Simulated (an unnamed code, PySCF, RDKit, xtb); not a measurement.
# Which structure has the formula CH3GaO?

Task: start from the formula CH3GaO, draw up candidate structures, narrow them down in stages, and characterise the one that lies lowest at 298.15 K.

The funnel: GFN2-xTB relaxations, single points with a density functional, relaxations at PBE-D3(BJ)/def2-SVP, harmonic vibrations, and a last energy at a higher level. All values are calculated.

4 further runs of the same task are left out: 4 set aside as unsound or not needed.

## (1) Possible bonding patterns

All bonding patterns within simple valence rules are listed by program: one Lewis structure each, at most two rings and one unusual centre or charged pair. O–O, O–halogen and N–halogen bonds and N–N–N chains are not drawn. That gives 16 candidates.

c023 [CH][O][GaH2]; c060 C[O][Ga] (triplet); c114 O[CH2][Ga]; c123 O[CH2][Ga] (triplet); c205 [CH][GaH][OH]; c211 O[CH-][GaH+]; c295 C[O][Ga]; c363 O[C][GaH2] (triplet); c582 [CH3][Ga+][O-]; c661 [CH][O][GaH2] (triplet); c770 O=[CH][GaH2]; c825 [CH][GaH][OH] (triplet); c857 [CH2]1[O][GaH]1; c933 O[C][GaH2]; c940 [CH2-][Ga+][OH]; c995 [CH]1=[O+][GaH2-]1.

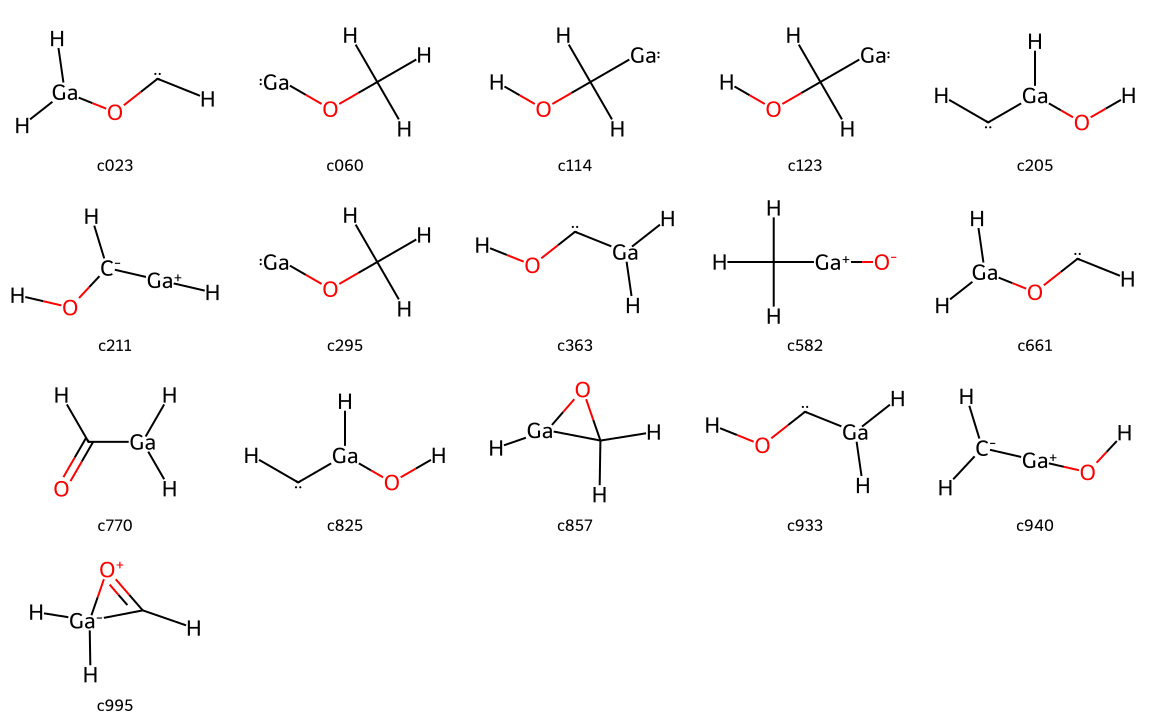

Structural formulas of the candidates.

Candidates are built by distance geometry, with a force field where one applies, in up to four conformers (letters a to d). 16 starts with atoms placed at random are added, to find patterns that the rules miss.

## (2) Search with GFN2-xTB

All 32 starts are relaxed the same way. One of them, c770a (enumerated, embedded by distance geometry and UFF), in full:

The input, start.xyz:

```xyz
6
c770a
C     -2.962188     2.347346    -0.347953
Ga    -2.203103     2.059925    -1.794623
O     -3.134927     3.458493     0.107017
H     -3.266503     1.415344     0.201531
H     -3.085165     1.829630    -2.632746
H     -1.070211     1.746566    -1.656496
```

Launch:

```bash
$ xtb start.xyz --gfn 2 --opt
```

Output (excerpt; [...] marks lines left out):

```text
* xtb version 6.7.1
[...]
          :  # basis functions                  21          :
[...]
          :  # electrons                        16          :
[...]
          :  Hamiltonian                  GFN2-xTB          :
[...]
          :  net charge                          0          :
          :  unpaired electrons                  0          :
[...]
   *** convergence criteria satisfied after 12 iterations ***
[...]
   *** GEOMETRY OPTIMIZATION CONVERGED AFTER 27 ITERATIONS ***
[...]
   *** convergence criteria satisfied after 3 iterations ***
[...]
         ::                     SUMMARY                     ::
         :::::::::::::::::::::::::::::::::::::::::::::::::::::
         :: total energy              -8.849357512117 Eh    ::
         :: gradient norm              0.000189143363 Eh/a0 ::
         :: HOMO-LUMO gap              2.151804694470 eV    ::
         ::.................................................::
         :: SCC energy                -8.906115494100 Eh    ::
         :: -> isotropic ES            0.026550394252 Eh    ::
         :: -> anisotropic ES         -0.000634211863 Eh    ::
         :: -> anisotropic XC          0.002888311601 Eh    ::
         :: -> dispersion             -0.002318869110 Eh    ::
         :: repulsion energy           0.056757981983 Eh    ::
         :: add. restraining           0.000000000000 Eh    ::
         :: total charge              -0.000000000000 e     ::
         :::::::::::::::::::::::::::::::::::::::::::::::::::::
[...]
         8        2.0000           -0.3992452             -10.8640 (HOMO)
         9                         -0.3201678              -8.7122 (LUMO)
[...]
     #   Z          covCN         q      C6AA      α(0)
     1   6 C        2.641     0.105    25.667     8.288
     2  31 Ga       3.351     0.103   216.140    32.969
     3   8 O        1.528    -0.237    18.034     5.728
     4   1 H        0.922     0.069     2.094     2.263
     5   1 H        0.907    -0.020     3.428     2.897
     6   1 H        0.907    -0.020     3.427     2.896
[...]
     #   Z sym  total        # sym  WBO       # sym  WBO       # sym  WBO
 ---------------------------------------------------------------------------
     1   6 C    3.579 --     3 O    1.777     4 H    0.926     2 Ga   0.744
     2  31 Ga   2.951 --     6 H    0.796     5 H    0.796     1 C    0.744
                             3 O    0.576
     3   8 O    2.383 --     1 C    1.777     2 Ga   0.576
     4   1 H    0.995 --     1 C    0.926
     5   1 H    1.000 --     2 Ga   0.796     6 H    0.130
     6   1 H    1.000 --     2 Ga   0.796     5 H    0.130
 ---------------------------------------------------------------------------
[...]
molecular dipole:
                 x           y           z       tot (Debye)
 q only:       -0.063      -0.588       0.082
   full:       -0.137      -0.622       0.229       1.721
molecular quadrupole (traceless):
[...]
          | TOTAL ENERGY               -8.849357512117 Eh   |
          | GRADIENT NORM               0.000189143363 Eh/α |
          | HOMO-LUMO GAP               2.151804694470 eV   |
           -------------------------------------------------
[...]
```

## (3) What the search left

31 of the 32 relaxations converged; 8 ended on a minimum already found. 23 distinct structures remain, the lowest 22 here:

```csv
label,start,SMILES after,spin,energy (kcal/mol),note
c118,random and drawn,C[O][Ga],singlet,0.0,
c397,random and drawn,[CH3][Ga][O] ‡,singlet,52.3,
c114a,drawn and random,[CH2]1[OH][Ga]1 ‡,singlet,54.1,bonds changed
c922,random and drawn,[CH2-][Ga+][OH],singlet,64.4,
c213,random,[CH2-][Ga+][OH],singlet,64.5,
c476,random,[CH2]1[O][GaH]1,singlet,73.3,
c023a,drawn,[CH][O][Ga].[H][H] ‡,singlet,90.5,fell apart
c995a,drawn,[CH]1=[O+][GaH2-]1,singlet,93.6,
c287,random,[CH][O][Ga].[H][H] ‡,singlet,93.8,fell apart
c132,random,[O][C][GaH3] ‡,singlet,98.5,
c205a,drawn,O[CH-][GaH+],singlet,104.0,bonds changed
c904,random,[H][H].[O][C][GaH] ‡,singlet,104.5,fell apart
c933a,drawn,[H][H].[O][C][GaH] ‡,singlet,105.6,fell apart
c745,random,O[CH-][GaH+],singlet,106.1,
c425,random,[C][O].[GaH3] ‡,singlet,107.1,fell apart
c234,random,O[CH-][GaH+],singlet,107.8,
c661a,drawn,[CH][O][GaH2] ‡,triplet,139.5,
c825a,drawn,[CH][GaH][OH],triplet,144.1,
c597,random,[CH][Ga].[OH2] ‡,singlet,145.0,fell apart
c060a,drawn,C[O][Ga],triplet,154.5,
c363a,drawn,O[C][GaH2],triplet,162.7,
c123a,drawn,[CH2]O.[Ga],triplet,163.8,fell apart
```

‡ marks the bonded skeleton alone, with all bonds drawn single: no Lewis structure was assigned that passes a check against the bond lengths.

GFN2-xTB has no spin polarisation, so it can't rank spin states and is rough for open shells.

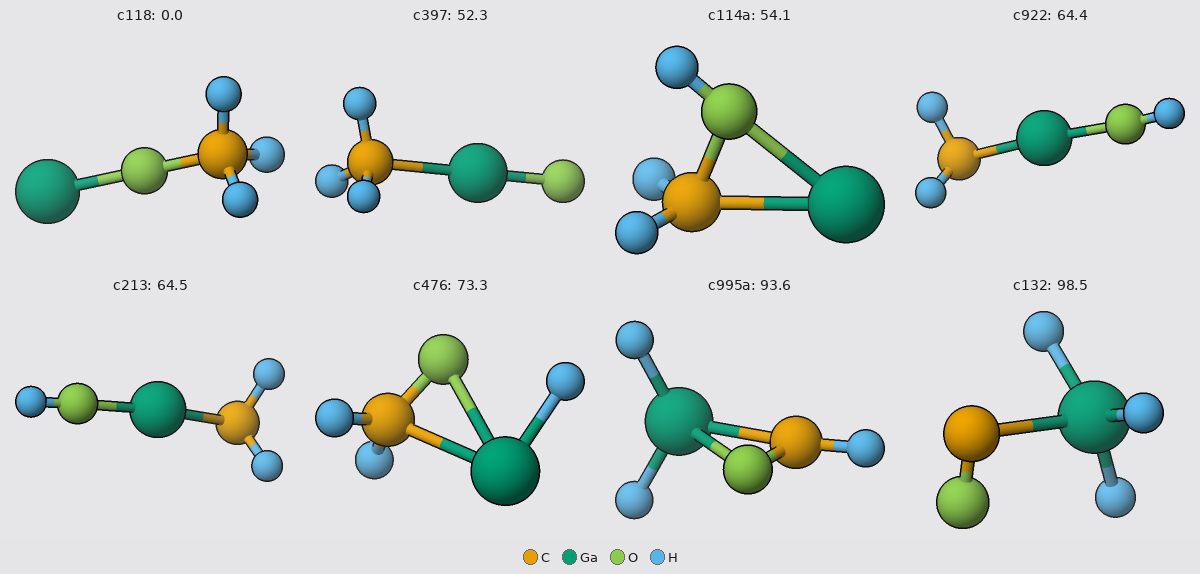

The 8 lowest minima that did not fall apart, with their GFN2-xTB energies in kcal/mol.

## (4) Second filter: single points

A choice of the minima (the low ones first, few conformers of a pattern, up to a cap) and the lowest that fell apart get a single point at r2SCAN-D4/def2-SVP on the tight-binding geometry, and one at HF/STO-3G for comparison. The lowest singlets are also tried as triplets at the same geometry (label ending in t). The first, c118:

The input, input.yaml:

```yaml
crystal:
  periodic: [false, false, false]
  atoms:
    - {symbol: C, position_ang: [0.929643, -0.241209, 0.425396]}
    - {symbol: Ga, position_ang: [-1.590342, 0.370383, -1.359507]}
    - {symbol: O, position_ang: [-0.195715, 0.031468, -0.371535]}
    - {symbol: H, position_ang: [1.780026, -0.513507, -0.205039]}
    - {symbol: H, position_ang: [1.195632, 0.640572, 1.014020]}
    - {symbol: H, position_ang: [0.716676, -1.068957, 1.106826]}
basis:
  gaussian:
    orbitals: def2-SVP
hamiltonian:
  xc: r2scan
  dispersion: d4
scf:
  lower_state_search: off
```

Launch:

```bash
$ dft run input.yaml --threads 1 --pin off --max-ram 2610MiB --events-out events.jsonl --progress --plain --runs-dir runs
```

Output (excerpt; [...] marks lines left out):

```text
Warning: RAYON_NUM_THREADS=1 ignored (pool sized by the plan → 1); use --threads N
Functional definition: r2SCAN
  name "r2SCAN"
[...]
830 factors; their error is unknown
[...]
mean field -55500.30682308 eV, -2039.5986562892 hartree, gradient 2.7e-6 eV, S^2 0.000000; 0 other end points of the search recorded, 0 dependent functions left out
reference -55500.30683280 eV, -2039.5986566461 hartree; 24, 24 occupied and 51, 51 virtual orbitals, 830 factors
Total energy: -55500.32838111 eV, -2039.5994485321 hartree
Checks for a lower state left out: stability, starts, cluster_reference, orbital_swaps, neighbouring_geometries, increment
```

Wall time 2.8 s (1 thread of Intel Xeon at 2.50GHz (Skylake/Cascade Lake), shared host).

Relative energies in kcal/mol, each column from its lowest structure that stays in one piece:

```csv
label,SMILES,spin,GFN2-xTB,HF/STO-3G,r2SCAN-D4/def2-SVP
c118,C[O][Ga],singlet,0.0,9.4,0.0
c397,[CH3][Ga][O] ‡,singlet,52.3,0.0,24.5
c114a,[CH2]1[OH][Ga]1 ‡,singlet,54.1,60.2,42.0
c922,[CH2-][Ga+][OH],singlet,64.4,84.6,57.2
c023a,[CH][O][Ga].[H][H] ‡,singlet,90.5,119.3,90.9
c118t,C[O][Ga],triplet,–,–,91.0
c114at,[CH2]1[OH][Ga]1 ‡,triplet,–,–,100.8
c397t,[CH3][Ga][O] ‡,triplet,–,–,121.5
```

‡ marks the bonded skeleton alone, with all bonds drawn single: no Lewis structure was assigned that passes a check against the bond lengths.

## (5) Relaxing the best candidates

3 candidates are relaxed at PBE-D3(BJ)/def2-SVP (chosen among the lowest in one piece). The first, c118:

input.yaml, as its differences from that of step 4:

```diff
@@ -12,6 +12,8 @@
     orbitals: def2-SVP
-hamiltonian:
-  xc: r2scan
-  dispersion: d4
+relax:
+  f_tol: 0.003
 scf:
   lower_state_search: off
+hamiltonian:
+  xc: {name: PBE}
+  dispersion: d3bj
```

Launch:

```bash
$ dft run input.yaml --threads 1 --pin off --max-ram 2610MiB --events-out events.jsonl --progress --plain --runs-dir runs
```

Output (excerpt; [...] marks lines left out):

```text
Warning: RAYON_NUM_THREADS=1 ignored (pool sized by the plan → 1); use --threads N
[...]
Functional definition: PBE
  name "PBE"
[...]
830 factors; their error is unknown
[...]
mean field -55490.74234296 eV, -2039.2471681278 hartree, gradient 6.6e-6 eV, S^2 0.000000; 0 other end points of the search recorded, 0 dependent functions left out
[...]
reference -55490.74237421 eV, -2039.2471692763 hartree; 24, 24 occupied and 51, 51 virtual orbitals, 830 factors
relax step   1: F+E_penalty+E_count = -55490.82934266 eV  Δ(F+E_penalty+E_count) = +0.000e0 eV  max|allowed force component| = 1.255e0 eV/Å  Δτ_max = 0.0000 Å  (16 SCF iters, accepted)
[...]
relax step   4: F+E_penalty+E_count = -55490.90161424 eV  Δ(F+E_penalty+E_count) = -3.933e-4 eV  max|allowed force component| = 1.077e-2 eV/Å  Δτ_max = 0.0025 Å  (21 SCF iters, accepted)
[...]
relax step   5: F+E_penalty+E_count = -55490.90162836 eV  Δ(F+E_penalty+E_count) = -1.412e-5 eV  max|allowed force component| = 2.863e-3 eV/Å  Δτ_max = 0.0007 Å  (13 SCF iters, accepted)
Total energy: -55490.90165918 eV, -2039.2530228909 hartree
Atom 0 at     0.920127    -0.238725     0.418630 Å, force    -0.001396     0.000323    -0.000982 eV/Å
Atom 1 at    -1.639362     0.382036    -1.394226 Å, force     0.002863    -0.000720     0.002037 eV/Å
Atom 2 at    -0.193812     0.031076    -0.370217 Å, force    -0.000504     0.000181    -0.000375 eV/Å
Atom 3 at     1.804508    -0.520208    -0.200490 Å, force    -0.000886     0.000278     0.000646 eV/Å
Atom 4 at     1.214413     0.645774     1.031598 Å, force    -0.000289    -0.000912    -0.000619 eV/Å
Atom 5 at     0.730045    -1.081203     1.124867 Å, force     0.000212     0.000848    -0.000707 eV/Å
Dipole moment:     0.084149    -0.020248     0.059539 e Å
Checks for a lower state left out: stability, starts, cluster_reference, orbital_swaps, neighbouring_geometries, increment
```

Wall time 12 s (1 thread of Intel Xeon at 2.50GHz (Skylake/Cascade Lake), shared host).

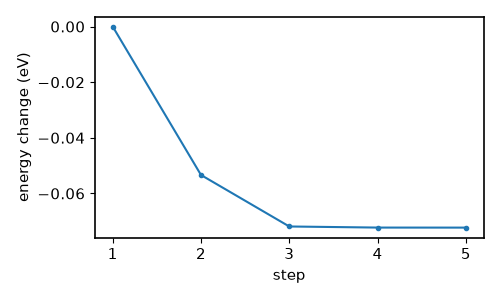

Energy along the run, all evaluated steps.

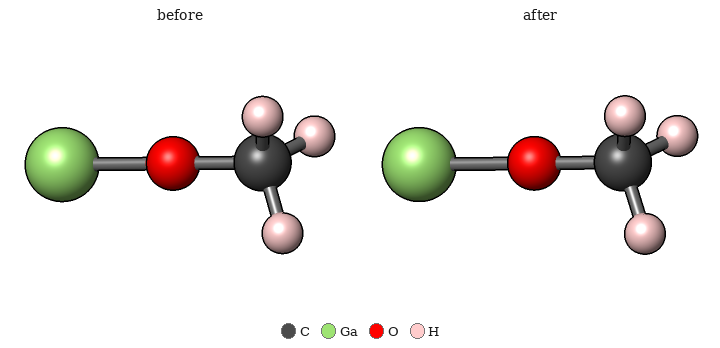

Before and after, at one scale.

After the run. Bond lengths: C1–O3 1.391 Å, Ga2–O3 1.806 Å, C1–H4 1.116 Å, C1–H5 1.116 Å, C1–H6 1.116 Å. Angles: C1–O3–Ga2 180.0°, O3–C1–H4 111.7°, O3–C1–H5 111.7°, O3–C1–H6 111.6°, H4–C1–H5 107.2°, H4–C1–H6 107.2°, H5–C1–H6 107.2°.

## (6) The relaxed candidates

```csv
label,spin,r2SCAN-D4/def2-SVP (kcal/mol),"PBE-D3(BJ)/def2-SVP, relaxed (kcal/mol)",time,note
c118,singlet,0.0,0.0,12 s,
c397,singlet,24.5,22.5,12 s,
c114a,singlet,42.0,38.2,87 s,rearranged to O[CH2][Ga]
```

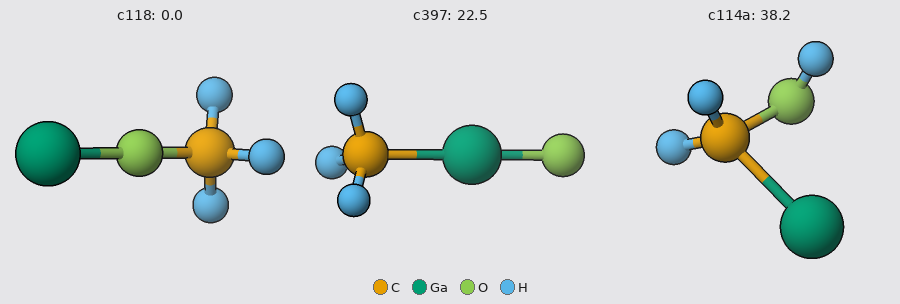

The relaxed structures, with energies at PBE-D3(BJ)/def2-SVP in kcal/mol.

## (7) Are they minima? Harmonic frequencies

The lowest few in one piece go on as finalists. Harmonic vibrations at PBE-D3(BJ)/def2-SVP test each finalist and give the zero-point energy and the thermal terms. The first, c118:

The input, input.yaml:

```yaml
crystal:
  periodic: [false, false, false]
  atoms:
    - {symbol: C, position_ang: [0.920127, -0.238725, 0.418630]}
    - {symbol: Ga, position_ang: [-1.639362, 0.382036, -1.394226]}
    - {symbol: O, position_ang: [-0.193812, 0.031076, -0.370217]}
    - {symbol: H, position_ang: [1.804508, -0.520208, -0.200490]}
    - {symbol: H, position_ang: [1.214413, 0.645774, 1.031598]}
    - {symbol: H, position_ang: [0.730045, -1.081203, 1.124867]}
basis:
  gaussian: {orbitals: def2-SVP}
hamiltonian: {xc: pbe, dispersion: d3bj}
phonons: {}
scf: {lower_state_search: off}
```

Launch:

```bash
$ dft run input.yaml --threads 1 --pin off --max-ram 2610MiB --events-out events.jsonl --progress --plain --runs-dir runs
```

Output (excerpt; [...] marks lines left out):

```text
Warning: RAYON_NUM_THREADS=1 ignored (pool sized by the plan → 1); use --threads N
[... 2 set-up lines as earlier in the session ...]
[...]
830 factors; their error is unknown
[...]
mean field -55490.81623677 eV, -2039.2498836752 hartree, gradient 3.2e-6 eV, S^2 0.000000; 0 other end points of the search recorded, 0 dependent functions left out
[...]
reference -55490.81626759 eV, -2039.2498848078 hartree; 24, 24 occupied and 51, 51 virtual orbitals, 830 factors
[...]
830 factors; their error is unknown
mean field -55490.81609754 eV, -2039.2498785586 hartree, gradient 6.9e-7 eV, S^2 0.000000; 0 other end points of the search recorded, 0 dependent functions left out
[...]
reference -55490.81612839 eV, -2039.2498796922 hartree; 24, 24 occupied and 51, 51 virtual orbitals, 830 factors
[...]
830 factors; their error is unknown
[...]
reference -55490.81621501 eV, -2039.2498828755 hartree; 24, 24 occupied and 51, 51 virtual orbitals, 830 factors
Total energy: -55490.90165918 eV, -2039.2530228910 hartree
Atom 0 at     0.920127    -0.238725     0.418630 Å, force    -0.001383     0.000309    -0.000978 eV/Å
Atom 1 at    -1.639362     0.382036    -1.394226 Å, force     0.002861    -0.000719     0.002036 eV/Å
Atom 2 at    -0.193812     0.031076    -0.370217 Å, force    -0.000517     0.000183    -0.000383 eV/Å
Atom 3 at     1.804508    -0.520208    -0.200490 Å, force    -0.000885     0.000278     0.000645 eV/Å
Atom 4 at     1.214413     0.645774     1.031598 Å, force    -0.000288    -0.000906    -0.000611 eV/Å
Atom 5 at     0.730045    -1.081203     1.124867 Å, force     0.000211     0.000855    -0.000709 eV/Å
Dipole moment:     0.084149    -0.020248     0.059539 e Å
Vibrations: 56.42 56.51 481.39 1125.82 1125.84 1178.52 1414.37 1414.39 1418.01 2897.66 2971.05 2971.05 cm⁻¹, zero-point energy 1.060748 eV
Checks for a lower state left out: stability, starts, cluster_reference, orbital_swaps, neighbouring_geometries, increment
```

Run time: 64 s. Hardware: 1 thread of Intel Xeon at 2.50GHz (Skylake/Cascade Lake), shared host.

## (8) Thermal terms of the finalists

At 298.15 K and 1 atm, ideal gas, rigid rotor and harmonic oscillator:

```csv
label,SMILES,spin,point group,lowest mode (cm⁻¹),zero-point (kcal/mol),G − E (kcal/mol)
c118,C[O][Ga],singlet,C3v,56,24.5,7.1
c397,[CH3][Ga+][O-],singlet,C3v,156,23.4,7.2
c114a,O[CH2][Ga],singlet,C1,152,23.8,6.0
```

Chiral structures get −RT ln 2 for their mirror image.

## (9) Energies at the top level

Each finalist gets a single point at CCSD(T)/def2-TZVPP.

c118, CCSD(T)/def2-TZVPP:

input.yaml, as its differences from that of step 7:

```diff
@@ -10,5 +10,8 @@
 basis:
-  gaussian: {orbitals: def2-SVP}
-hamiltonian: {xc: pbe, dispersion: d3bj}
-phonons: {}
-scf: {lower_state_search: off}
+  gaussian:
+    orbitals: def2-TZVPP
+magnetization:
+  spin_polarized: false
+correlation:
+  method: ccsd_t
+  frozen_orbitals: {O: 1, H: 0, C: 1, Ga: 9}
```

Launch:

```bash
$ dft run input.yaml --threads 1 --pin off --max-ram 2610MiB --events-out events.jsonl --progress --plain --runs-dir runs
```

Output (excerpt; [...] marks lines left out):

```text
Warning: RAYON_NUM_THREADS=1 ignored (pool sized by the plan → 1); use --threads N
Functional definition: HF
  name "HF"
[...]
943 factors; integrals over basis functions are off by at most 9.4e-4 eV
[...]
mean field -55451.17539907 eV, -2037.7931097591 hartree, gradient 5.0e-6 eV, S^2 0.000000; 0 other end points of the search recorded, 0 dependent functions left out
11 core orbitals not correlated: weight in the atoms' cores, before any rotation towards them, 1.000 or more for the frozen orbitals, at most 0.000 for the correlated occupied ones
reference -55451.17539907 eV, -2037.7931097591 hartree; 13, 13 occupied and 128, 128 virtual orbitals, 943 factors
second order -16.75953879 eV of doubles, -0.00000000 eV of singles
cycle   1  -16.41224394 eV  change    3.5e-1 eV  update   1.2e-1
[...]
cycle  10  -17.07687139 eV  change   -1.8e-6 eV  update   8.5e-6
perturbative correction -0.70308031 eV, -0.0258377248 hartree
Total energy: -55468.95535077 eV, -2038.4465109324 hartree
```

It took 69 s on 1 thread of Intel Xeon at 2.50GHz (Skylake/Cascade Lake), shared host; peak memory 1 GiB.

## (10) c397 at CCSD(T)/def2-TZVPP

The input, input.yaml:

```yaml
crystal:
  periodic: [false, false, false]
  atoms:
    - {symbol: C, position_ang: [-0.796663, -0.082274, -0.697592]}
    - {symbol: Ga, position_ang: [0.725418, -0.008993, 0.508583]}
    - {symbol: O, position_ang: [2.028111, 0.053671, 1.540982]}
    - {symbol: H, position_ang: [-1.727503, -0.189821, -0.108633]}
    - {symbol: H, position_ang: [-0.686045, -0.949081, -1.376788]}
    - {symbol: H, position_ang: [-0.840149, 0.850459, -1.291742]}
basis:
  gaussian: {orbitals: def2-TZVPP}
correlation: {method: ccsd_t, frozen_orbitals: {O: 1, H: 0, C: 1, Ga: 9}}
```

Launch:

```bash
$ dft run input.yaml --threads 1 --pin off --max-ram 2610MiB --events-out events.jsonl --progress --plain --runs-dir runs
```

Output (excerpt; [...] marks lines left out):

```text
Warning: RAYON_NUM_THREADS=1 ignored (pool sized by the plan → 1); use --threads N
[... 2 set-up lines as earlier in the session ...]
[...]
932 factors; integrals over basis functions are off by at most 1.0e-3 eV
[...]
mean field -55449.50957971 eV, -2037.7318920269 hartree, gradient 2.9e-6 eV, S^2 0.000000; 0 other end points of the search recorded, 0 dependent functions left out
11 core orbitals not correlated: weight in the atoms' cores, before any rotation towards them, 1.000 or more for the frozen orbitals, at most 0.000 for the correlated occupied ones
reference -55449.50957971 eV, -2037.7318920269 hartree; 13, 13 occupied and 128, 128 virtual orbitals, 932 factors
second order -17.98874527 eV of doubles, -0.00000000 eV of singles
cycle   1  -16.89742942 eV  change     1.1e0 eV  update   1.9e-1
[...]
cycle  12  -17.81487254 eV  change    2.3e-6 eV  update   1.1e-5
perturbative correction -0.88432786 eV, -0.0324984494 hartree
Total energy: -55468.20878010 eV, -2038.4190749666 hartree
```

Run time: 67 s. Hardware: 1 thread of Intel Xeon at 2.50GHz (Skylake/Cascade Lake), shared host; peak memory 1 GiB.

(Part 1 of 2 ends here.)
